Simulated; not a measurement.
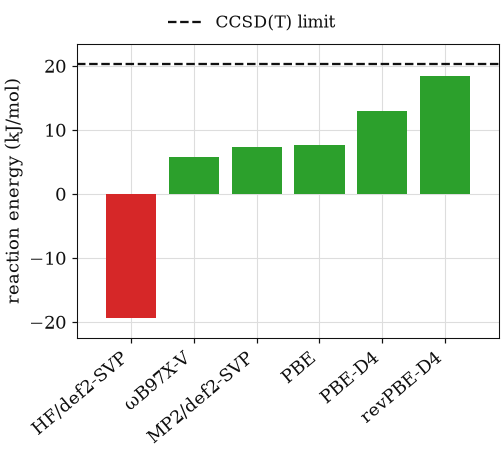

Electronic reaction energy of C₄H₉Cl (CCC(C)Cl) + HF (F) → C₄H₉F (CCC(C)F) + HCl (Cl) (SMILES in brackets) at several levels (functionals in def2-TZVPP unless a basis is named), isolated molecules at PBE0-D4 triple-zeta geometries, minima by their frequencies, no zero-point or thermal terms. The line is frozen-core CCSD(T) at the basis limit (MP2 extrapolated from triple and quadruple zeta, plus CCSD(T) less MP2 in a smaller set). No dispersion term is added to PBE. The distance of HF/def2-SVP and MP2/def2-SVP to the limit includes basis error. The limit lies 6.2 kJ/mol from CCSD(T)/def2-TZVPP, so the line itself is uncertain by a part of that.

> What do zero-point energy and temperature add?

Zero-point change −3.6 kJ/mol; at 298.15 K and 1 bar the CCSD(T) limit plus thermal terms gives an enthalpy of reaction of 16.1 and a free energy of 14.8 kJ/mol (harmonic PBE0-D4 modes, ideal gas).

> Give the values.

```csv
level,kJ/mol,less CCSD(T) limit
HF/def2-SVP,−19.4,−39.7
ωB97X-V,5.7,−14.6
MP2/def2-SVP,7.3,−13.0
PBE,7.6,−12.6
PBE-D4,13.0,−7.3
revPBE-D4,18.5,−1.8
CCSD(T) limit,20.3,0.0
```

Caveats: one conformer of each flexible molecule.
